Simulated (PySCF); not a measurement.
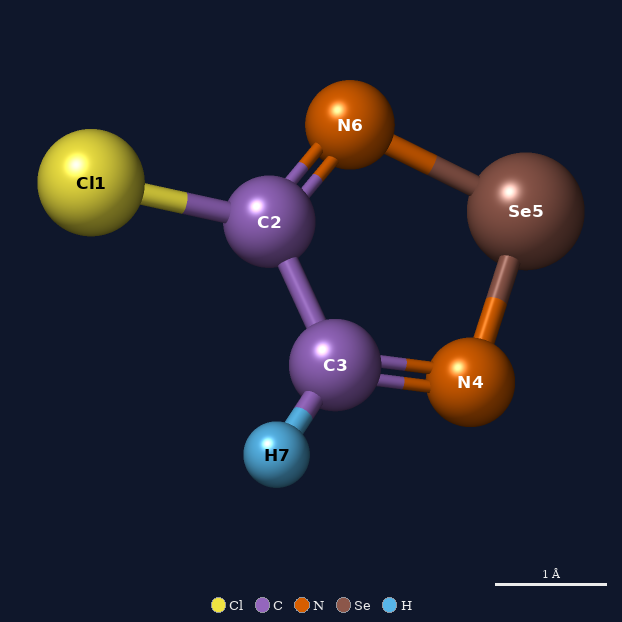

The view is orthographic, and the bar gives the scale. Computed geometry: PBE0-D3(BJ)/def2-SVP optimisation. No frequency run is at hand to confirm it as a minimum.

Reconstruct the coordinates (Å) as seen: x to the right, y up, z towards the viewer, origin at the mean of the atomic positions.

```xyz
7
C2HClN2Se
Cl  -2.17   0.86   0.51
C   -0.56   0.50   0.02
C    0.04  -0.79   0.29
N    1.26  -0.95  -0.12
Se   1.76   0.60  -0.91
N    0.17   1.38  -0.59
H   -0.49  -1.60   0.80
```

The PBE0-D3(BJ)/def2-SVP geometry optimisation behind this (7 atoms in its input) took 31 s on one thread (processor not recorded).
